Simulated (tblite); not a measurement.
Si2NH7O4: geometry relaxation (part 1 of 2)

- system: Si2NH7O4, SMILES N[SiH2]O[Si](O)(O)O
- method: GFN2-xTB geometry optimisation, gas phase (tblite 0.8.0)

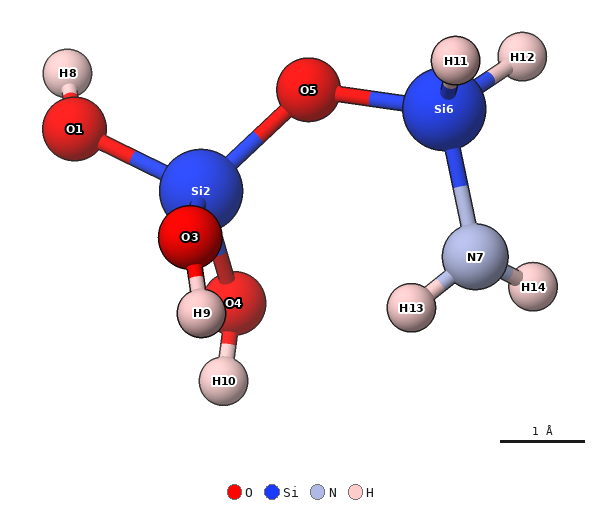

*The starting structure (ball-and-stick view, seen at a tilt; atoms are numbered from 1 in the order of the input).*

The input
```
{"job": {"kind": "relax", "xc": "GFN2-xTB", "basis": "xTB"}, "charge": 0, "multiplicity": 1}
O      2.212258     1.837437     1.190347
Si     1.052740     0.741285     0.418489
O     -0.488114     1.548660     0.205374
O      1.673347     0.210910    -1.146986
O      0.833204    -0.682329     1.464912
Si    -0.362295    -1.933960     1.199596
N     -0.894478    -1.940182    -0.543757
H      2.991215     1.552381     1.712183
H     -0.950942     1.681331    -0.640186
H      1.366114     0.563222    -2.003144
H     -1.516256    -1.683290     2.009138
H      0.165312    -3.213656     1.558093
H     -0.850660    -1.071636    -1.036909
H     -0.603837    -2.763350    -1.091195
```

The first line tells a small driver script what to run in tblite; the rest is the geometry in Å.

Command:
```bash
OMP_NUM_THREADS=1 python <driver script> task.json out
```

What the program printed
```
step      E/eV     max force
  0    -718.73822    2.904
  1    -719.28684    2.475
  2    -719.95137    2.794
  3    -720.08734    0.821
  4    -720.15141    0.617
  5    -720.22678    0.939
  6    -720.27008    0.961
  7    -720.32360    0.470
  8    -720.33904    0.359
  9    -720.35453    0.354
 10    -720.36693    0.330
 11    -720.37822    0.290
 12    -720.38719    0.268
 13    -720.39681    0.228
 14    -720.40612    0.315
 15    -720.41492    0.265
 16    -720.42339    0.248
 17    -720.43157    0.316
 18    -720.43948    0.283
 19    -720.44523    0.189
 20    -720.45031    0.235
 21    -720.45629    0.438
 22    -720.46711    0.474
 23    -720.48454    0.560
 24    -720.50844    0.361
 25    -720.51727    0.227
 26    -720.51918    0.897
 27    -720.53253    0.428
 28    -720.54077    0.217
 29    -720.55726    0.392
 30    -720.56294    0.230
 31    -720.57135    0.233
 32    -720.58992    0.274
 33    -720.60850    0.274
 34    -720.61668    0.290
 35    -720.61805    0.423
 36    -720.62457    0.266
 37    -720.62995    0.242
 38    -720.63942    0.325
 39    -720.65155    0.349
 40    -720.65881    0.255
 41    -720.66751    0.283
 42    -720.67646    0.330
 43    -720.68044    0.790
 44    -720.69376    0.246
 45    -720.70450    0.288
 46    -720.72112    0.298
 47    -720.72763    0.241
 48    -720.73227    0.154
 49    -720.73514    0.164
 50    -720.73874    0.233
 51    -720.74256    0.158
 52    -720.74683    0.150
 53    -720.74872    0.157
 54    -720.75177    0.157
 55    -720.75491    0.188
 56    -720.75819    0.131
 57    -720.76097    0.195
 58    -720.76343    0.117
 59    -720.76516    0.173
 60    -720.76727    0.117
 61    -720.77033    0.133
 62    -720.77477    0.139
 63    -720.77737    0.090
 64    -720.77810    0.096
 65    -720.77801    0.229
 66    -720.77879    0.060
 67    -720.77912    0.056
 68    -720.77988    0.104
 69    -720.78029    0.108
 70    -720.78058    0.072
 71    -720.78077    0.043
 72    -720.78097    0.038
 73    -720.78117    0.040
 74    -720.78134    0.034
 75    -720.78148    0.044
 76    -720.78169    0.052
 77    -720.78199    0.053
 78    -720.78237    0.045
 79    -720.78271    0.034
 80    -720.78292    0.033
 81    -720.78305    0.031
 82    -720.78321    0.078
 83    -720.78341    0.044
 84    -720.78366    0.039
 85    -720.78389    0.029
 86    -720.78399    0.024
 87    -720.78410    0.023
 88    -720.78422    0.023
 89    -720.78437    0.030
 90    -720.78451    0.029
 91    -720.78463    0.023
 92    -720.78470    0.015
 93    -720.78474    0.016
 94    -720.78477    0.014
 95    -720.78480    0.012
 96    -720.78483    0.014
 97    -720.78488    0.016
 98    -720.78494    0.016
 99    -720.78498    0.023
100    -720.78502    0.026
101    -720.78505    0.020
102    -720.78509    0.013
103    -720.78511    0.012
104    -720.78514    0.016
105    -720.78515    0.017
106    -720.78517    0.014
107    -720.78518    0.014
108    -720.78521    0.014
109    -720.78523    0.010
110    -720.78524    0.007
```

Trajectory as extended XYZ (Å, eV, eV/Å), 29 frames, from step=0 to step=110
```
14
Properties=species:S:1:pos:R:3:forces:R:3 step=0 energy=-718.73822
O     2.2123    1.8374    1.1903   -1.4930  -1.9400  -0.9880
Si    1.0527    0.7413    0.4185    0.2470  -0.1680   0.3740
O    -0.4881    1.5487    0.2054    2.1000  -1.0680  -0.0020
O     1.6733    0.2109   -1.1470   -1.1040   0.9070   1.7080
O     0.8332   -0.6823    1.4649   -1.0320   1.2130  -2.4280
Si   -0.3623   -1.9340    1.1996    0.7500   1.6780  -2.0730
N    -0.8945   -1.9402   -0.5438    0.6080  -1.1660   1.9910
H     2.9912    1.5524    1.7122   -1.1510  -0.1090  -0.7290
H    -0.9509    1.6813   -0.6402    0.7850  -0.2540   0.6830
H     1.3661    0.5632   -2.0031    0.1770  -0.1300   1.1060
H    -1.5163   -1.6833    2.0091   -0.4370   0.4140   0.2810
H     0.1653   -3.2137    1.5581    0.5710  -0.3870   0.0210
H    -0.8507   -1.0716   -1.0369    0.1990  -0.0150  -0.2440
H    -0.6038   -2.7634   -1.0912   -0.2190   1.0250   0.3020
14
Properties=species:S:1:pos:R:3:forces:R:3 step=4 energy=-720.15141
O     2.1183    1.7211    1.1333   -0.4680   0.0290  -0.1860
Si    1.0533    0.7258    0.4155   -0.0960  -0.1230  -0.0910
O    -0.3648    1.4947    0.2095    0.0390   0.2700   0.4760
O     1.6150    0.2562   -1.0432    0.3340  -0.3570   0.0470
O     0.7592   -0.6158    1.3054   -0.1360  -0.0710  -0.1710
Si   -0.3166   -1.8604    1.1551   -0.2740  -0.2250  -0.1040
N    -0.8709   -1.9549   -0.4880    0.0140  -0.0090   0.3200
H     2.8954    1.5343    1.6531   -0.2920  -0.3440  -0.1410
H    -0.8734    1.6570   -0.5785    0.3220  -0.0910  -0.0130
H     1.3754    0.5603   -1.9116   -0.0930   0.1890   0.1980
H    -1.5114   -1.6479    2.0042    0.2980   0.3070  -0.1600
H     0.2038   -3.1927    1.5444    0.3130   0.5070  -0.1610
H    -0.8429   -1.1069   -1.0262    0.0130   0.0900  -0.0180
H    -0.6126   -2.7239   -1.0770    0.0260  -0.1720   0.0020
14
Properties=species:S:1:pos:R:3:forces:R:3 step=8 energy=-720.33904
O     2.0385    1.7223    1.1119    0.0560   0.0610   0.1650
Si    1.0279    0.6931    0.3931   -0.0130   0.0570   0.0500
O    -0.3504    1.5499    0.2800    0.1680  -0.0170  -0.1790
O     1.6615    0.1956   -1.0357   -0.2670   0.0390   0.0660
O     0.7236   -0.6343    1.2615    0.1980  -0.0070   0.1790
Si   -0.3398   -1.8682    1.1408    0.0120  -0.0060   0.0400
N    -0.8785   -1.9643   -0.4846   -0.2000  -0.1230  -0.2720
H     2.8083    1.4604    1.6064   -0.0830  -0.1490  -0.0540
H    -0.7913    1.6342   -0.5573   -0.0940   0.0620  -0.0310
H     1.3655    0.5948   -1.8477    0.1060   0.0350  -0.0160
H    -1.4767   -1.5697    1.9898   -0.1550   0.1850   0.1240
H     0.2944   -3.1137    1.5180    0.3180  -0.0620   0.0470
H    -0.8402   -1.1118   -1.0165   -0.0070  -0.0130  -0.0850
H    -0.6153   -2.7413   -1.0638   -0.0400  -0.0630  -0.0340
14
Properties=species:S:1:pos:R:3:forces:R:3 step=12 energy=-720.38719
O     2.0174    1.7334    1.1344    0.0520  -0.1120   0.0920
Si    1.0237    0.6898    0.4090   -0.0640   0.0030   0.0360
O    -0.3268    1.5710    0.2632   -0.0810   0.0720  -0.0110
O     1.6221    0.1786   -1.0250   -0.1040  -0.1000  -0.0210
O     0.7456   -0.6458    1.2799   -0.0820  -0.0180  -0.0760
Si   -0.3459   -1.8704    1.1336    0.0210  -0.0020  -0.0130
N    -0.9157   -1.9816   -0.5034    0.0770   0.0110   0.1930
H     2.7816    1.4047    1.5921    0.1090  -0.0410   0.0790
H    -0.7908    1.6408   -0.5611   -0.1010   0.0060  -0.0920
H     1.3862    0.6160   -1.8364    0.0940   0.0900   0.0000
H    -1.4848   -1.5140    1.9993    0.1990  -0.0420  -0.1740
H     0.3789   -3.0893    1.5167   -0.0360   0.2330  -0.0410
H    -0.8405   -1.1244   -1.0339   -0.0100  -0.1850  -0.0180
H    -0.6234   -2.7618   -1.0725   -0.0730   0.0840   0.0460
14
Properties=species:S:1:pos:R:3:forces:R:3 step=16 energy=-720.42339
O     2.0133    1.7044    1.1764    0.0420  -0.1060  -0.0280
Si    1.0028    0.6944    0.4222   -0.0460   0.1010  -0.1710
O    -0.3254    1.6059    0.2375   -0.0630   0.0900   0.0650
O     1.5500    0.1454   -1.0208   -0.0470  -0.0180  -0.0780
O     0.7470   -0.6483    1.2750    0.0080   0.1760   0.0080
Si   -0.3360   -1.8657    1.1266    0.0940   0.0650  -0.0490
N    -0.9338   -1.9987   -0.4871   -0.0220  -0.0340  -0.1690
H     2.7859    1.3464    1.6006    0.0300  -0.0230   0.0540
H    -0.8126    1.6455   -0.5787    0.0100  -0.0630   0.0230
H     1.4355    0.6567   -1.8172    0.1210   0.0750   0.0820
H    -1.4528   -1.4760    1.9709   -0.1190  -0.0370   0.0760
H     0.4483   -3.0218    1.5104    0.0470  -0.1520   0.0770
H    -0.8447   -1.1716   -1.0536   -0.0290   0.1590   0.0270
H    -0.6498   -2.7698   -1.0662   -0.0260  -0.2330   0.0830
14
Properties=species:S:1:pos:R:3:forces:R:3 step=20 energy=-720.45031
O     2.0274    1.6661    1.1917    0.0580   0.1800  -0.1400
Si    0.9846    0.7181    0.4042    0.0500  -0.0150   0.0760
O    -0.3382    1.6439    0.2311    0.0970   0.0520   0.0060
O     1.4919    0.1284   -1.0363   -0.0500   0.0660   0.0120
O     0.7398   -0.6145    1.2694   -0.1230  -0.0560   0.0160
Si   -0.3147   -1.8533    1.1139   -0.0990  -0.0950   0.0430
N    -0.9374   -2.0109   -0.4944    0.0910   0.0010   0.0790
H     2.7990    1.3092    1.6209   -0.0920  -0.0990  -0.0170
H    -0.8307    1.6356   -0.5843   -0.0160  -0.0230   0.0610
H     1.4969    0.6987   -1.7962    0.1400   0.1190  -0.1170
H    -1.4472   -1.4746    1.9602    0.0260  -0.0870  -0.0050
H     0.4840   -3.0056    1.5208   -0.0480   0.0320  -0.0050
H    -0.8530   -1.1798   -1.0613    0.0180  -0.1090  -0.0370
H    -0.6749   -2.8145   -1.0436   -0.0530   0.0360   0.0280
14
Properties=species:S:1:pos:R:3:forces:R:3 step=24 energy=-720.50844
O     2.0922    1.6786    1.1195    0.1960  -0.3000   0.0430
Si    0.9819    0.7551    0.3912   -0.1170  -0.0040  -0.1210
O    -0.3011    1.7295    0.2310   -0.1520   0.2050  -0.0490
O     1.3818    0.1882   -1.0920    0.2150   0.1170  -0.2520
O     0.6565   -0.5611    1.2562    0.1300  -0.0340   0.0630
Si   -0.3146   -1.8692    1.1244    0.0210   0.1520  -0.1550
N    -0.8995   -2.0332   -0.4852   -0.0530  -0.2160  -0.0990
H     2.7502    1.2138    1.6368   -0.1100   0.1810  -0.0440
H    -0.8528    1.5980   -0.5363   -0.0690   0.0580   0.1220
H     1.6744    0.7961   -1.7736   -0.0120  -0.1360   0.2480
H    -1.4520   -1.5350    1.9613   -0.1680  -0.0330   0.1970
H     0.5033   -2.9973    1.5439    0.0700  -0.0140   0.0210
H    -0.8546   -1.2242   -1.0888    0.1230  -0.2580   0.0190
H    -0.7381   -2.8923   -0.9925   -0.0720   0.2810   0.0060
14
Properties=species:S:1:pos:R:3:forces:R:3 step=28 energy=-720.54077
O     2.1223    1.6516    1.0898   -0.0530  -0.0890  -0.1320
Si    0.9684    0.7698    0.3729   -0.0070   0.0190  -0.0520
O    -0.3017    1.7746    0.2263    0.1180  -0.0210   0.0210
O     1.3623    0.2137   -1.1216    0.0070  -0.0310   0.1420
O     0.6427   -0.5408    1.2528    0.0310   0.0010  -0.0730
Si   -0.3123   -1.8605    1.1214   -0.0430  -0.0180   0.1730
N    -0.8947   -2.0509   -0.4805   -0.1420   0.0650   0.0220
H     2.7409    1.1958    1.6519    0.0020   0.0140   0.0620
H    -0.8760    1.5941   -0.5119   -0.1660   0.0980   0.0430
H     1.7358    0.8223   -1.7507    0.0860   0.0540  -0.0220
H    -1.4639   -1.5638    1.9762    0.0320  -0.0290   0.0380
H     0.5114   -2.9908    1.5530    0.0180   0.1140  -0.0250
H    -0.8415   -1.2623   -1.1010    0.1140   0.0070  -0.0830
H    -0.7660   -2.9059   -0.9825    0.0030  -0.1840  -0.1150
14
Properties=species:S:1:pos:R:3:forces:R:3 step=32 energy=-720.58992
O     2.2030    1.5701    0.9735    0.1390  -0.0470   0.2310
Si    0.9415    0.7996    0.3193    0.0430  -0.0510  -0.0400
O    -0.2672    1.8843    0.2057   -0.0530  -0.2470  -0.0210
O     1.3317    0.2996   -1.1919    0.0910   0.0910  -0.0990
O     0.5799   -0.5030    1.2050   -0.1670   0.0550  -0.1420
Si   -0.3364   -1.8565    1.1313   -0.0050  -0.0210  -0.1450
N    -0.9201   -2.0986   -0.4740   -0.0490  -0.0070  -0.0660
H     2.6675    1.1364    1.6882   -0.1290   0.1430  -0.0820
H    -0.9719    1.6311   -0.3907    0.0060   0.1840   0.1600
H     1.9210    0.8887   -1.6648   -0.1040  -0.2010   0.0150
H    -1.4766   -1.6345    2.0289    0.0800   0.0420  -0.0790
H     0.5639   -2.9175    1.5681    0.0700  -0.0220   0.0410
H    -0.7580   -1.3718   -1.1499    0.1190   0.1710   0.0090
H    -0.8505   -2.9811   -0.9527   -0.0410  -0.0900   0.2190
14
Properties=species:S:1:pos:R:3:forces:R:3 step=36 energy=-720.62457
O     2.2538    1.5131    0.9157   -0.0280  -0.1120   0.2390
Si    0.9424    0.8052    0.2758    0.0280   0.0190  -0.0130
O    -0.2539    1.8983    0.2062   -0.0260   0.1350   0.1000
O     1.3495    0.3340   -1.2324   -0.0690  -0.0660  -0.1170
O     0.5062   -0.4840    1.1346   -0.0220   0.0040   0.0750
Si   -0.3580   -1.8639    1.1074    0.0620   0.0110   0.0260
N    -0.9509   -2.1118   -0.4915    0.0200  -0.0490   0.0460
H     2.6151    1.1420    1.7193   -0.1300   0.1570  -0.0810
H    -1.0483    1.7021   -0.2843    0.0680  -0.0130   0.0650
H     2.0095    0.8951   -1.6281    0.0740  -0.0670  -0.1960
H    -1.4612   -1.6727    2.0493   -0.0380   0.0530  -0.0830
H     0.5920   -2.8641    1.5781    0.1010  -0.1080   0.0110
H    -0.6691   -1.4100   -1.1608    0.0490  -0.1500  -0.0680
H    -0.8997   -3.0365   -0.8934   -0.0880   0.1870  -0.0040
14
Properties=species:S:1:pos:R:3:forces:R:3 step=40 energy=-720.65881
O     2.2511    1.4913    0.9169    0.0820  -0.0540   0.0130
Si    0.9453    0.8088    0.2446   -0.0650   0.0690   0.0310
O    -0.2387    1.9218    0.2454   -0.0320   0.0210  -0.1340
O     1.3431    0.3535   -1.2778    0.0380   0.1180   0.0540
O     0.4583   -0.4577    1.1164    0.1710  -0.0540  -0.0030
Si   -0.3390   -1.8730    1.1117    0.0350  -0.0380  -0.0060
N    -0.9518   -2.1049   -0.4832    0.1340   0.0790  -0.1250
H     2.5675    1.1748    1.7581   -0.1310   0.0720   0.0030
H    -1.0549    1.7301   -0.2143    0.1300   0.0300   0.1080
H     2.0537    0.8557   -1.6802   -0.1780  -0.1740   0.0580
H    -1.4656   -1.6774    2.0239    0.0060  -0.0200  -0.0120
H     0.6246   -2.8836    1.5862   -0.0680   0.1490  -0.0800
H    -0.6113   -1.4586   -1.1858    0.0050  -0.1110   0.1300
H    -0.9546   -3.0339   -0.8659   -0.1280  -0.0860  -0.0370
14
Properties=species:S:1:pos:R:3:forces:R:3 step=44 energy=-720.69376
O     2.2660    1.4279    0.9027    0.1680  -0.0120   0.0930
Si    0.9322    0.8184    0.2163    0.1150   0.0330   0.0760
O    -0.2094    1.9679    0.2488   -0.0690   0.1070  -0.0440
O     1.3353    0.3808   -1.3022   -0.0720  -0.0230  -0.0750
O     0.4408   -0.4579    1.0686    0.0700   0.0310   0.0180
Si   -0.3335   -1.8816    1.0966   -0.0480   0.1620  -0.0490
N    -0.9617   -2.1119   -0.4940    0.1080  -0.2210  -0.0100
H     2.4725    1.2100    1.8088   -0.1460   0.1010  -0.0930
H    -1.0870    1.8078   -0.0900    0.1170  -0.0600   0.0280
H     2.1010    0.7942   -1.6987   -0.1330  -0.0570   0.1170
H    -1.4571   -1.6764    2.0122    0.0230  -0.0910  -0.0310
H     0.6885   -2.8161    1.5717   -0.0290  -0.0660   0.0000
H    -0.5015   -1.5638   -1.2033    0.0550   0.1250  -0.0730
H    -1.0585   -3.0526   -0.8415   -0.1600  -0.0310   0.0430
14
Properties=species:S:1:pos:R:3:forces:R:3 step=48 energy=-720.73227
O     2.3046    1.4022    0.9043    0.0790   0.0040  -0.0410
Si    0.9512    0.8493    0.2104   -0.0040  -0.0490  -0.0100
O    -0.1739    2.0202    0.2597    0.0480  -0.0260   0.0270
O     1.2937    0.4088   -1.3187   -0.0890  -0.0520  -0.0400
O     0.4504   -0.4367    1.0509   -0.0680  -0.0130   0.0240
Si   -0.3173   -1.8642    1.0840    0.0220  -0.0750  -0.0020
N    -0.9088   -2.1404   -0.5044    0.0200   0.1290  -0.0810
H     2.3817    1.2850    1.8459    0.0080   0.1060   0.0380
H    -1.0710    1.8281    0.0025    0.0290  -0.0250  -0.0140
H     2.0909    0.7187   -1.7402   -0.0410   0.0250   0.1310
H    -1.4616   -1.7188    1.9831    0.0170   0.0320   0.0070
H     0.6868   -2.8200    1.5625    0.0220   0.0210   0.0420
H    -0.4174   -1.6302   -1.2238   -0.0540  -0.1120  -0.0810
H    -1.1816   -3.0553   -0.8201    0.0110   0.0340   0.0010
```
